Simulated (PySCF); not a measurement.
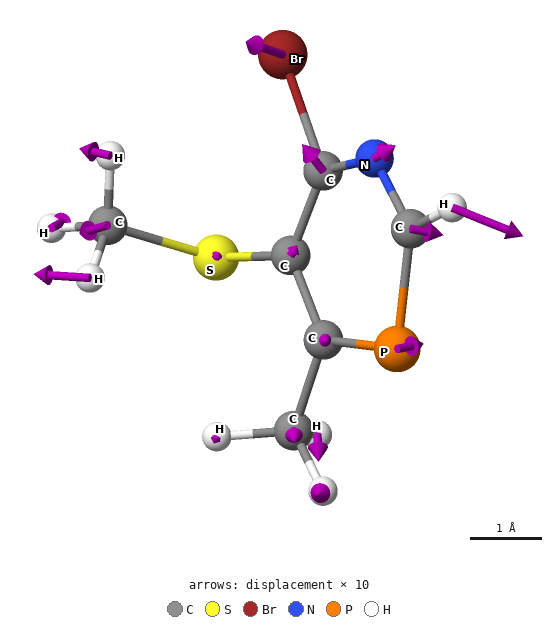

A relaxation of C6H7BrNPS. The starting structure is drawn; purple arrows show the displacements, magnified 10 times. The two geometries are superimposed by the best rigid fit.

The picture is a ball-and-stick view, seen at a tilt.

The start comes from GFN2-xTB. Its atoms were then displaced at random by about 0.01 Å.

Method: PySCF, PBE0-D3(BJ)/def2-SVP geometry optimisation, gas phase. 

What happened in the run?

The largest move after the best rigid fit is that of an H atom, 0.11 Å. By element the largest moves are H 0.11 Å, Br 0.09 Å, C 0.07 Å, P 0.05 Å, N 0.04 Å, S 0.01 Å. Among the contacts that change: C–H 1.141 → 1.099 Å, C–H 1.063 → 1.099 Å, C–N 1.278 → 1.310 Å, Br–C 1.930 → 1.901 Å. Among the angles between lasting bonds that change: H–C–H 113.3° → 110.6°, C–S–C 98.0° → 100.7°. Over 8 geometry steps the energy falls by 3.71 kcal/mol. Cost: 6.6 min on 1 thread of Arm Neoverse N1 (shared host).
